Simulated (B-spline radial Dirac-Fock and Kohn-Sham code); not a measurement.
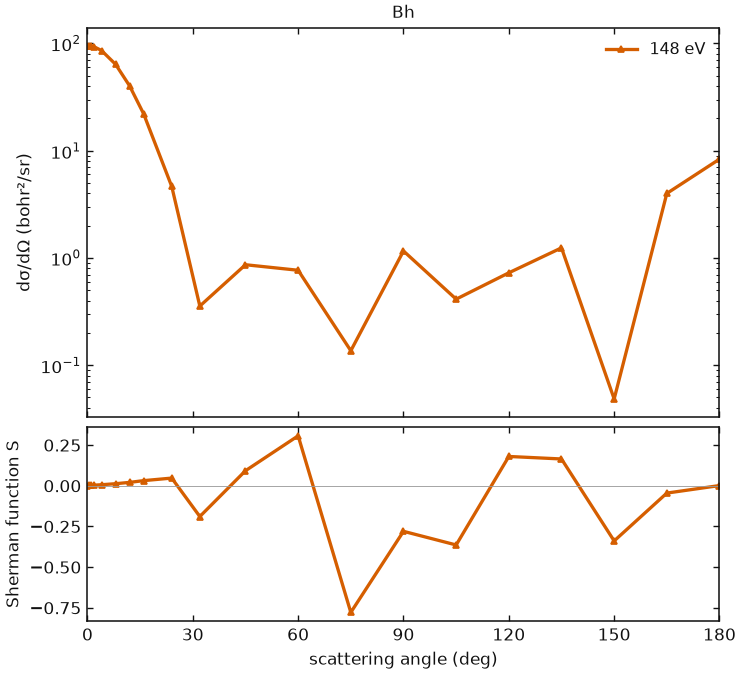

Fig. 1. Differential cross section for elastic electron scattering and the Sherman function against angle at 148 eV, computed at the marked angles. System: neutral Bh. Method: Dirac partial waves in the static Dirac–Fock field with Furness–McCarthy exchange, no polarisation or absorption (computed with a B-spline radial atomic code).

Summarise the result.

At 148 eV the cross section is 95.1 bohr²/sr at 0°, 1.2 at 90° and 8.3 at 180°, with minima near 32°, 75°, 105° and 150°; among the marked angles the Sherman function is largest in size at 75° (−0.78), though it can peak far more sharply between them at a deep minimum; the integral is 25.4 bohr². The model is rough under about 200 eV.
